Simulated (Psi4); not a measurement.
# C3H8O2 (dimethoxymethane) at HF/3-21G

What is the energy change on altering one bond length of C3H8O2 (dimethoxymethane) at HF/3-21G? 

The calculation is run with Psi4 1.11.

2 further runs of the same task are left out: 2 that didn't finish.

## (1) Starting point

C3H8O2 has 13 atoms, charge 0, and is taken as a singlet. As SMILES, `COCOC`. The shape is that of a PBE0-D4/def2-TZVP optimisation. This is one conformer, not always the lowest.

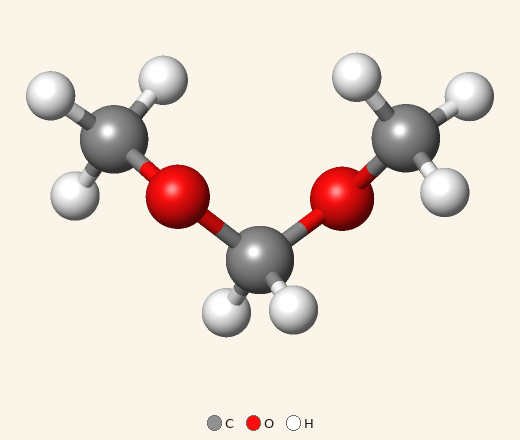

The structure, seen from a chosen angle (carbon grey, oxygen red, hydrogen white).

## (2) A single-point energy at HF/3-21G

c3h8o2.in

```
memory 1600 MB

molecule {
  0 1
  C
  O 1 R2
  C 2 R3 1 A3
  O 3 R4 2 A4 1 D4
  C 4 R5 3 A5 2 D5
  H 1 R6 2 A6 3 D6
  H 1 R7 6 A7 2 D7
  H 1 R8 6 A8 7 D8
  H 3 R9 2 A9 1 D9
  H 3 R10 9 A10 4 D10
  H 5 R11 4 A11 3 D11
  H 5 R12 11 A12 4 D12
  H 5 R13 11 A13 12 D13

  R2 = 1.408772
  R3 = 1.39163
  A3 = 113.20389
  R4 = 1.391676
  A4 = 113.88931
  D4 = 67.392
  R5 = 1.408785
  A5 = 113.2049
  D5 = 67.39331
  R6 = 1.089638
  A6 = 107.15955
  D6 = 177.58451
  R7 = 1.098243
  A7 = 109.02826
  D7 = 120.1526
  R8 = 1.094533
  A8 = 109.31576
  D8 = 118.56858
  R9 = 1.097633
  A9 = 110.85912
  D9 = -51.31553
  R10 = 1.09761
  A10 = 110.43136
  D10 = -119.80319
  R11 = 1.089603
  A11 = 107.16446
  D11 = 177.56447
  R12 = 1.098207
  A12 = 109.03057
  D12 = 120.15706
  R13 = 1.094538
  A13 = 109.31407
  D13 = 118.57224
  units angstrom
  symmetry c1
}

set {
  reference rhf
  puream true
  e_convergence 1e-09
  d_convergence 1e-08
  scf_type pk
}

e_tot, wfn = energy("scf/3-21G", return_wfn=True)
oeprop(wfn, "MULLIKEN_CHARGES", "WIBERG_LOWDIN_INDICES", "MAYER_INDICES", title="SCF")
print_variables()
```

Started as:

```bash
$ psi4 c3h8o2.in c3h8o2.out -n 1
```

c3h8o2.out:

```text
[...]
  Running in c1 symmetry.
[...]
  Nuclear repulsion =  199.378650787730464
[...]
  Multiplicity = 1
[...]
  Nalpha       = 21
  Nbeta        = 21
[...]
    Number of basis functions: 61
[...]
   @RHF iter   1:  -266.40842481798717   -9.74700e-01   5.55439e-03 DIIS/ADIIS
[...]
   @RHF iter  11:  -266.47108851520875   -1.13687e-13   2.61890e-09 DIIS
[...]
    Orbital Energies [Eh]
    ---------------------
    Doubly Occupied:
       1A    -20.457227     2A    -20.456939     3A    -11.271429
       4A    -11.214137     5A    -11.214105     6A     -1.424924
       7A     -1.350867     8A     -0.981934     9A     -0.932645
      10A     -0.836134    11A     -0.695057    12A     -0.690266
      13A     -0.670119    14A     -0.609354    15A     -0.600884
      16A     -0.566719    17A     -0.527674    18A     -0.511496
      19A     -0.447267    20A     -0.429144    21A     -0.428250
[...]
  @RHF Final Energy:  -266.47108851520875
   => Energetics <=
    Nuclear Repulsion Energy =            199.3786507877304643
    One-Electron Energy =                -759.0663390017557504
    Two-Electron Energy =                 293.2165996988164807
    Total Energy =                       -266.4710885152087485
[...]
 Multipole Moments:
 ------------------------------------------------------------------------------------
     Multipole            Electronic (a.u.)      Nuclear  (a.u.)        Total (a.u.)
 ------------------------------------------------------------------------------------
 L = 1.  Multiply by 2.5417464519 to convert [e a0] to [Debye]
 Dipole X            :         -1.0433243            1.1251313            0.0818071
 Dipole Y            :         -0.5047330            0.5443288            0.0395958
 Dipole Z            :          0.6892590           -0.7432791           -0.0540201
 Magnitude           :                                                    0.1057279
[...]
  Mulliken Charges: (a.u.)
   Center  Symbol    Alpha    Beta     Spin     Total
       1     C     3.12752  3.12752  0.00000 -0.25505
       2     O     4.33890  4.33890  0.00000 -0.67781
       3     C     2.85741  2.85741  0.00000  0.28519
       4     O     4.33890  4.33890  0.00000 -0.67781
       5     C     3.12752  3.12752  0.00000 -0.25505
       6     H     0.39384  0.39384  0.00000  0.21232
       7     H     0.41065  0.41065  0.00000  0.17870
       8     H     0.39889  0.39889  0.00000  0.20222
       9     H     0.40149  0.40149  0.00000  0.19703
      10     H     0.40148  0.40148  0.00000  0.19704
      11     H     0.39384  0.39384  0.00000  0.21232
[...]
```

Run time: 2.8 s. Hardware: 1 thread of Intel Xeon Platinum 8259CL at 2.50GHz (Skylake/Cascade Lake), shared host; peak memory 0.21 GiB.

## (3) The distorted shape: energy and forces at HF/3-21G

c3h8o2.json

```json
{
  "schema_name": "qcschema_input",
  "schema_version": 1,
  "molecule": {
    "schema_name": "qcschema_molecule",
    "schema_version": 2,
    "symbols": ["C", "O", "C", "O", "C", "H", "H", "H", "H", "H", "H", "H", "H"],
    "geometry": [-4.30502099, -2.24939203, 2.46435593, -1.87369936, -1.24027828, 2.06732448, -0.83586177, -1.91963482, -0.25155845, -2.07797875, -0.87556114, -2.3211865, -1.80907072, 1.76816571, -2.48181322, -4.90066266, -1.67510426, 4.34992466, -4.27308462, -4.32223261, 2.36684607, -5.66392305, -1.54471316, 1.07332853, -0.92959219, -3.97301123, -0.52953716, 3.50770963, -0.53025715, -0.0931635, -2.77396488, 2.37401191, -4.19692865, 0.19196027, 2.30428101, -2.60577926, -2.64810912, 2.72417816, -0.85079061],
    "molecular_charge": 0,
    "molecular_multiplicity": 1,
    "fix_symmetry": "c1",
    "fix_com": true,
    "fix_orientation": true
  },
  "driver": "gradient",
  "model": {
    "method": "scf",
    "basis": "3-21G"
  },
  "keywords": {
    "reference": "rhf",
    "puream": true,
    "e_convergence": 1e-09,
    "d_convergence": 1e-08,
    "scf_type": "pk",
    "scf_properties": ["MULLIKEN_CHARGES", "MAYER_INDICES", "LOWDIN_CHARGES"]
  }
}
```

Started as:

```bash
$ psi4 --qcschema c3h8o2.json -n 1 --memory 1600MB
```

stdout, shortened:

```text
[...]
  Running in c1 symmetry.
[...]
  Nuclear repulsion =  195.453959230961544
[...]
  Multiplicity = 1
[...]
  Nalpha       = 21
  Nbeta        = 21
[...]
    Number of basis functions: 61
[...]
   @RHF iter   1:  -266.20027163496331   -1.16321e+00   5.61410e-03 DIIS/ADIIS
[...]
   @RHF iter  12:  -266.26743809412062   -6.30962e-12   7.66695e-09 DIIS
[...]
  @RHF Final Energy:  -266.26743809412062
   => Energetics <=
    Nuclear Repulsion Energy =            195.4539592309615443
    One-Electron Energy =                -750.1263805113505896
    Two-Electron Energy =                 288.4049831862683959
    Total Energy =                       -266.2674380941206209
[...]
 Multipole Moments:
 ------------------------------------------------------------------------------------
     Multipole            Electronic (a.u.)      Nuclear  (a.u.)        Total (a.u.)
 ------------------------------------------------------------------------------------
[...]
  -Total Gradient:
     Atom            X                  Y                   Z
    ------   -----------------  -----------------  -----------------
       1        0.039835282342     0.015735600755    -0.010094142446
       2       -0.044259176802    -0.019090637853     0.016513909066
       3       -0.002222096856     0.014871593273     0.003817065270
       4       -0.032310288520     0.018377195574    -0.024838755635
       5        0.003440135881    -0.048475828226     0.013051777495
       6       -0.003602143482     0.002197799916     0.007343525185
       7        0.000914840216    -0.008349735130    -0.000394350866
       8       -0.006904992333     0.003147112917    -0.005284694615
       9       -0.021900042950    -0.012926320345    -0.001786508453
      10        0.065005110936     0.019870555382     0.004253864379
      11       -0.002546403947     0.002967943235    -0.006353855895
      12        0.008851439711     0.006016636069    -0.002667412150
[...]
```

It took 3.6 s on 1 thread of Intel Xeon Platinum 8259CL at 2.50GHz (Skylake/Cascade Lake), shared host; peak memory 0.21 GiB.

## (4) What came out

Level: HF/3-21G.

```
                                                          quantity          value
                                         first shape: total energy  -266.47109 Eh
                                        first shape: dipole moment         0.27 D
                                          first shape: HOMO energy      -11.65 eV
                                          first shape: LUMO energy        7.26 eV
                                        first shape: HOMO–LUMO gap       18.91 eV
                                     distorted shape: total energy  -266.26744 Eh
                                    distorted shape: dipole moment         3.02 D
                                      distorted shape: HOMO energy       -8.33 eV
                                      distorted shape: LUMO energy        1.16 eV
                                    distorted shape: HOMO–LUMO gap        9.49 eV
                         distorted shape: largest force on an atom     3.502 eV/Å
energy change with the C3–H10 bond stretched from 1.098 to 2.415 Å       5.542 eV
```

In words: One bond (distorted shape) is far stretched, which a spin-restricted single reference describes badly; a broken-symmetry solution may lie lower. With the C3–H10 bond stretched from 1.098 to 2.415 Å the energy rises by 5.54 eV (535 kJ/mol). The first shape isn't relaxed at this level, so the change isn't measured from a minimum. A restricted reference can't describe the breaking bond well at this length. Mulliken charges (first shape) run from -0.68 on O2 to +0.29 on C3.
